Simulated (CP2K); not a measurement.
# C 1s spectrum of cyanoacetylene

The C K edge of one free molecule of cyanoacetylene (C₃HN), computed by linear-response time-dependent DFT in CP2K (PBE with 45 % exact exchange, aug-cc-pVTZ basis) at a relaxed geometry; the core level is corrected by the GW2X method. Each line is drawn as a Gaussian of 0.5 eV full width. Dashed lines mark the ionisation thresholds.

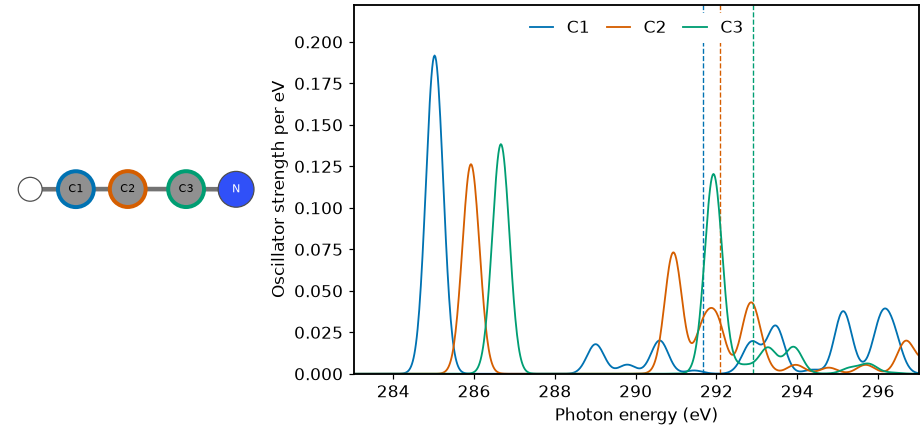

## Questions

1. Which C atom has its first maximum at the lowest photon energy?
2. How far apart are the first maxima of C1 and C3?

## Answers

1. C1 (bonded to C and H), at 285.0 eV.
2. 1.6 eV.

The level of C3 is the deepest: its ionisation energy, 292.9 eV, exceeds that of C1 by 1.2 eV. C 1s lines computed in this way lie anywhere from about right to 2.5 eV too high, depending on the molecule; vibrations are left out. Past the threshold the finite basis replaces the continuum by separate lines, which shouldn't be read one by one.

Measured cost: 34 s on 2 threads of Arm Neoverse V2, shared host (CP2K, core-level spectrum, PBEh(45%), all-electron, C3HN, 5 atoms, basis aug-cc-pVTZ).
